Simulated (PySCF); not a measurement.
# C4H11N (N-isopropylmethylamine) at 3 levels

We compute a comparison of 3 runs (HF/def2-SVP, BLYP/6-31G*, B3LYP/6-31G*) of C4H11N (N-isopropylmethylamine). The job is set up through a Python script.

Program for the calculation: PySCF 2.14.0.

## Step 1: The system as given

The species is C4H11N (16 atoms), meant as a singlet with charge 0. As SMILES, `CNC(C)C`. The shape is that of a PBE0-D4/def2-TZVP optimisation. This is one conformer, not always the lowest.

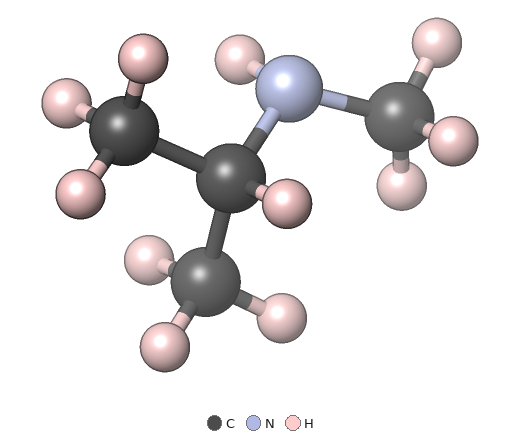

The structure, seen from a chosen angle (carbon dark grey, nitrogen light blue, hydrogen pink).

## Step 2: Energy and gradient at HF/def2-SVP (run 1)

geometry.xyz reads:

```xyz
16
C4H11N
C     -0.278700     2.012600     0.270700
N      0.319300     0.777100     0.721000
C      0.351700    -0.297300    -0.258700
C      1.158700    -1.450500     0.309700
C     -1.021300    -0.773200    -0.727100
H     -0.204600     2.761300     1.062300
H      0.281600     2.391100    -0.589400
H     -1.336300     1.943300    -0.028200
H     -0.136700     0.451600     1.565600
H      0.889000     0.102500    -1.129200
H      1.265000    -2.256200    -0.420100
H      0.661000    -1.867800     1.191700
H      2.151300    -1.112100     0.610500
H     -0.927500    -1.552600    -1.487800
H     -1.609000     0.039500    -1.158800
H     -1.586400    -1.191900     0.112300
```

calc.py reads:

```python
# CNC(C)C
import pyscf.grad
from pyscf import gto, scf

molecule = gto.Mole()
molecule.atom = 'geometry.xyz'
molecule.spin = 0
molecule.verbose = 3
molecule.basis = 'def2-svp'
molecule.charge = 0
molecule.max_memory = 1860
molecule.build()

myscf = scf.RHF(molecule)
myscf.conv_tol = 1e-10
myscf.kernel()
if not myscf.converged:
    myscf = myscf.newton().run(myscf.mo_coeff, myscf.mo_occ)

e_final = myscf.e_tot
print(f'total energy: {e_final:.8f} hartree')
grad = myscf.Gradients().kernel()
myscf.analyze()
```

On the command line:

```bash
$ OMP_NUM_THREADS=1 python calc.py
```

Log:

```text
converged SCF energy = -212.162695288386
[... 29 lines left out ...]
MO #20  energy= -0.470021232783024 occ= 2
[... 20 lines left out ...]
MO #41  energy= 0.659547055283266  occ= 0
[... 20 lines left out ...]
MO #62  energy= 1.11633172229367   occ= 0
[... 20 lines left out ...]
MO #83  energy= 2.07781711261038   occ= 0
[... 20 lines left out ...]
MO #104 energy= 2.69772858133723   occ= 0
[... 20 lines left out ...]
MO #125 energy= 3.79528473349064   occ= 0
[... 17 lines left out ...]
Dipole moment(X, Y, Z, Debye): -0.94595, -0.19672, -0.16036
```

Run time: 39 s. Hardware: 1 thread of Intel Xeon at 2.70GHz, shared host; peak memory 0.35 GiB.

## Step 3: Energy and gradient at BLYP/6-31G(d) (spherical functions) (run 2)

input.py reads:

```python
from pyscf import gto, dft

mol = gto.M(
    atom='''
C   -0.278700   2.012600   0.270700
N    0.319300   0.777100   0.721000
C    0.351700  -0.297300  -0.258700
C    1.158700  -1.450500   0.309700
C   -1.021300  -0.773200  -0.727100
H   -0.204600   2.761300   1.062300
H    0.281600   2.391100  -0.589400
H   -1.336300   1.943300  -0.028200
H   -0.136700   0.451600   1.565600
H    0.889000   0.102500  -1.129200
H    1.265000  -2.256200  -0.420100
H    0.661000  -1.867800   1.191700
H    2.151300  -1.112100   0.610500
H   -0.927500  -1.552600  -1.487800
H   -1.609000   0.039500  -1.158800
H   -1.586400  -1.191900   0.112300
''',
    charge=0,
    spin=0,
    max_memory=1860,
    verbose=4,
    basis='6-31g*',
)

mf = dft.RKS(mol, xc='blyp')
mf.grids.level = 5
mf.conv_tol = 1e-10
mf.kernel()
if not mf.converged:
    mf = mf.newton().run(mf.mo_coeff, mf.mo_occ)

energy = mf.e_tot
print('Final energy', energy)
grad = mf.nuc_grad_method().kernel()
dip = mf.dip_moment()
pop, q = mf.mulliken_pop()
```

On the command line:

```bash
$ OMP_NUM_THREADS=1 python input.py
```

Log:

```text
PySCF version 2.14.0

[... 88 lines left out ...]
converged SCF energy = -213.646896020201
Final energy -213.64689602020076
[... 12 lines left out ...]
Dipole moment(X, Y, Z, Debye): -0.78510, -0.20104, -0.02990
[... 109 lines left out ...]
charge of   15H =      0.11605
```

Run time: 77 s. Hardware: 1 thread of Intel Xeon at 2.70GHz, shared host; peak memory 0.95 GiB.

## Step 4: Energy and forces at B3LYP/6-31G(d) (Cartesian functions) (run 3)

input.py reads:

```python
import pyscf.grad
from pyscf import gto, dft

molecule = gto.M(
    atom='''
C   -0.278700   2.012600   0.270700
N    0.319300   0.777100   0.721000
C    0.351700  -0.297300  -0.258700
C    1.158700  -1.450500   0.309700
C   -1.021300  -0.773200  -0.727100
H   -0.204600   2.761300   1.062300
H    0.281600   2.391100  -0.589400
H   -1.336300   1.943300  -0.028200
H   -0.136700   0.451600   1.565600
H    0.889000   0.102500  -1.129200
H    1.265000  -2.256200  -0.420100
H    0.661000  -1.867800   1.191700
H    2.151300  -1.112100   0.610500
H   -0.927500  -1.552600  -1.487800
H   -1.609000   0.039500  -1.158800
H   -1.586400  -1.191900   0.112300
''',
    max_memory=1860,
    verbose=4,
    cart=True,
    charge=0,
    spin=0,
    basis='6-31g*',
)

myscf = dft.RKS(molecule, xc='b3lyp')
myscf.grids.level = 5
myscf.conv_tol = 1e-10
myscf.kernel()
if not myscf.converged:
    myscf = myscf.newton().run(myscf.mo_coeff, myscf.mo_occ)

e_final = myscf.e_tot
print('E(%s) = %.9f' % ('B3LYP', e_final))
grad = myscf.Gradients().kernel()
myscf.analyze()
```

On the command line:

```bash
$ OMP_NUM_THREADS=1 python input.py
```

Log:

```text
PySCF version 2.14.0

[... 114 lines left out ...]
MO #7   energy= -0.761615435176418 occ= 2
[... 17 lines left out ...]
MO #25  energy= 0.140479155569933  occ= 0
[... 17 lines left out ...]
MO #43  energy= 0.618657066855662  occ= 0
[... 17 lines left out ...]
MO #61  energy= 1.01383640582293   occ= 0
[... 17 lines left out ...]
MO #79  energy= 2.1059578435584    occ= 0
[... 17 lines left out ...]
MO #97  energy= 4.54710970779408   occ= 0
[... 116 lines left out ...]
Dipole moment(X, Y, Z, Debye): -0.84552, -0.21115, -0.06919
```

It took 88 s on 1 thread of Intel Xeon at 2.70GHz, shared host; peak memory 1 GiB.

## Step 5: All runs side by side

```
run                               level  integration grid  Cartesian functions  energy (Eh)  dipole moment (D)  HOMO energy (eV)  LUMO energy (eV)  wall time
  1                         HF/def2-SVP                 –                   no  -212.162695               0.98             -9.78              4.72       39 s
  2   BLYP/6-31G* (spherical functions)                 5                   no  -213.646896               0.81             -4.31              1.71       77 s
  3  B3LYP/6-31G* (Cartesian functions)                 5                  yes  -213.793572               0.87             -5.69              2.30       88 s
```

## Step 6: Summary of results

| quantity | value |
| --- | --- |
| run 3: total energy | -213.79357 Eh |
| run 3: dipole moment | 0.87 D |
| run 3: HOMO energy | -5.69 eV |
| run 3: LUMO energy | 2.30 eV |
| run 3: HOMO–LUMO gap | 7.99 eV |
| run 3: largest force on an atom | 0.380 eV/Å |

In words: The dipole moment (its size) runs from 0.81 D (BLYP/6-31G*) to 0.98 D (HF/def2-SVP). The two ends differ in method and basis. The HOMO–LUMO gap runs from 6.01 eV (BLYP/6-31G*) to 14.50 eV (HF/def2-SVP). Totals of different functionals can't be ranked against each other. All runs together took 3.4 min, the longest 88 s.
